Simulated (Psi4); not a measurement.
**Single-point calculation, with input and output: As$_{2}$**

As$_{2}$, SMILES [As]#[As], computed with wB97X-D/cc-pVDZ-DK, RKS, sfX2C (Psi4 1.11).

The run did not end well. The geometry comes from this level: PBE0-D4/def2-TZVP.

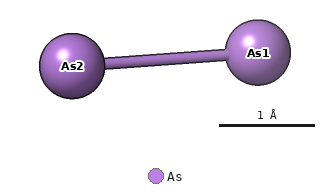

*The structure (ball-and-stick view, seen at a tilt; atoms are numbered from 1 in the order of the input).*

### Input (as2.dat)
```
memory 1600 mb

molecule geom {
  As     0.00000000     0.00000000     0.00468652
  As     0.00000000     0.00000000     3.95234329
  units au
  symmetry c1
}

set globals {
  basis                cc-pVDZ-DK
  puream               true
  scf_type             pk
  dft_radial_points    99
  dft_spherical_points 590
  relativistic         x2c
}

e_tot, wfn = energy('wb97x-d', return_wfn=True)
```

Machine: 1 thread of Intel Xeon @ 2.70GHz, 189 GiB of memory available, shared host.

Launch command:
```bash
psi4 as2.dat as2.out -n 1
```

### Output
```
Psi4 1.11 release

Relativistic analytic gradients are not implemented yet, re-routing to finite differences.

   => Loading Basis Set <=

    Name: CC-PVDZ-DK
    Role: ORBITAL
    Keyword: BASIS

   => WB97X-D: Empirical Dispersion <=

    Chai and Head-Gordon Dispersion Correction

        s6 =       1.000000

         ---------------------------------------------------------
                                   SCF
                              RKS Reference
                        1 Threads,   1525 MiB Core
         ---------------------------------------------------------

  ==> Geometry <==

    Molecular point group: c1
    Full point group: D_inf_h

    Geometry (in Bohr), charge = 0, multiplicity = 1:

       Center              X                  Y                   Z               Mass
    ------------   -----------------  -----------------  -----------------  -----------------
         AS           0.000000000000     0.000000000000    -1.973828385000    74.921594570000
         AS           0.000000000000     0.000000000000     1.973828385000    74.921594570000

  Running in c1 symmetry.

  Rotational constants: A = ************  B =      0.10312  C =      0.10312 [cm^-1]
  Rotational constants: A = ************  B =   3091.42807  C =   3091.42807 [MHz]
  Nuclear repulsion =  275.859848879415097

  Charge       = 0
  Multiplicity = 1
  Electrons    = 66
  Nalpha       = 33
  Nbeta        = 33

  ==> Algorithm <==

  SCF Algorithm Type is PK.
  DIIS enabled.
  MOM disabled.
  Fractional occupation disabled.
  Guess Type is SAD.
  Energy threshold   = 1.00e-06
  Density threshold  = 1.00e-06
  Integral threshold = 1.00e-12

  ==> Primary Basis <==

  Basis Set: CC-PVDZ-DK
    Blend: CC-PVDZ-DK
    Number of shells: 22
    Number of basis functions: 54
    Number of Cartesian functions: 58
    Spherical Harmonics?: true
    Max angular momentum: 2

  ==> DFT Potential <==

   => LibXC <=

    Version 7.1.2

   => Composite Functional: WB97X-D <=

    wB97X-D Hyb-GGA Exchange-Correlation Functional

    Deriv               =              1
    GGA                 =           TRUE
    Meta                =          FALSE

    Exchange Hybrid     =           TRUE
    MP2 Hybrid          =          FALSE

   => Exchange-Correlation Functionals <=

    1.0000   wB97X-D range-separated functional

   => Exact (HF) Exchange <=

    0.7780            HF,LR [omega = 0.2000]
    0.2220               HF

   => LibXC Density Thresholds  <==

    XC_HYB_GGA_XC_WB97X_D:  1.00E-14

   => Molecular Quadrature <=

    Radial Scheme          =       TREUTLER
    Pruning Scheme         =           NONE
    Nuclear Scheme         =       TREUTLER

    Blocking Scheme        =         OCTREE
    BS radius alpha        =              1
    Pruning alpha          =              1
    Radial Points          =             99
    Spherical Points       =            590
    Total Points           =         103450
    Total Blocks           =            854
    Max Points             =            256
    Max Functions          =             54
    Weights Tolerance      =       1.00E-15

   => Loading Basis Set <=

    Name: (CC-PVDZ-DK AUX)
    Role: DECON
    Keyword: BASIS_RELATIVISTIC

  ==> Integral Setup <==

  Using in-core PK algorithm.
   Calculation information:
      Number of atoms:                   2
      Number of AO shells:              22
      Number of primitives:            180
      Number of atomic orbitals:        58
      Number of basis functions:        54

      Integral cutoff                 1.00e-12
      Number of threads:                 1

  Performing in-core PK
  Using 3310065 doubles for integral storage.
  We computed 32118 shell quartets total.
  Whereas there are 32131 unique shell quartets.

  Computing range-separated integrals for PK
  We computed 32118 wK shell quartets total.
  Whereas there are 32131 wK unique shell quartets.

  ==> DiskJK: Disk-Based J/K Matrices <==

    J tasked:                  Yes
    K tasked:                  Yes
    wK tasked:                 Yes
    Omega:               2.000E-01
    Memory [MiB]:              988
    Schwarz Cutoff:          1E-12

  Cached 100.0% of DFT collocation blocks in 0.152 [GiB].

 OEINTS: Using relativistic (X2C) overlap, kinetic, and potential integrals.
         ------------------------------------------------------------
         Spin-Free X2C Integrals at the One-Electron Level (SFX2C-1e)
         ------------------------------------------------------------

  ==> X2C Options <==

    Computational Basis: CC-PVDZ-DK
    X2C Basis: (CC-PVDZ-DK AUX)
    The X2C Hamiltonian will be computed in the X2C Basis

    Comparing only 54 out of 154 elements of H_Dirac

    The 1-norm of |H_X2C - H_Dirac| is: 656.105653197255

    WARNING: The X2C and Dirac Hamiltonians have substatially different eigenvalues!
             This is probably caused by the recontraction of the basis set.

  Minimum eigenvalue in the overlap matrix is 1.1781568911E-02.
  Reciprocal condition number of the overlap matrix is 3.8890866978E-03.
    Using symmetric orthogonalization.

  ==> Pre-Iterations <==

  SCF Guess: Superposition of Atomic Densities via on-the-fly atomic UHF (no occupation information).

   -------------------------
    Irrep   Nso     Nmo
   -------------------------
     A         54      54
   -------------------------
    Total      54      54
   -------------------------

  ==> Iterations <==

                        Total Energy        Delta E     RMS |[F,P]|

   @RKS iter SAD: -4514.88808187889026   -4.51489e+03   0.00000e+00
   @RKS iter   1: -4520.87439246819758   -5.98631e+00   2.32376e-02 DIIS/ADIIS
   @RKS iter   2: -4521.40642180499708   -5.32029e-01   1.12246e-02 DIIS/ADIIS
   @RKS iter   3: -4521.51158513579958   -1.05163e-01   7.66663e-04 DIIS/ADIIS
```

### Outcome

| quantity | value |
| --- | --- |
| outcome | stopped at the time limit |
| wall time | 90 s |
| peak memory | 0.58 GiB |

The run was cut off by its time limit, so the output is incomplete.
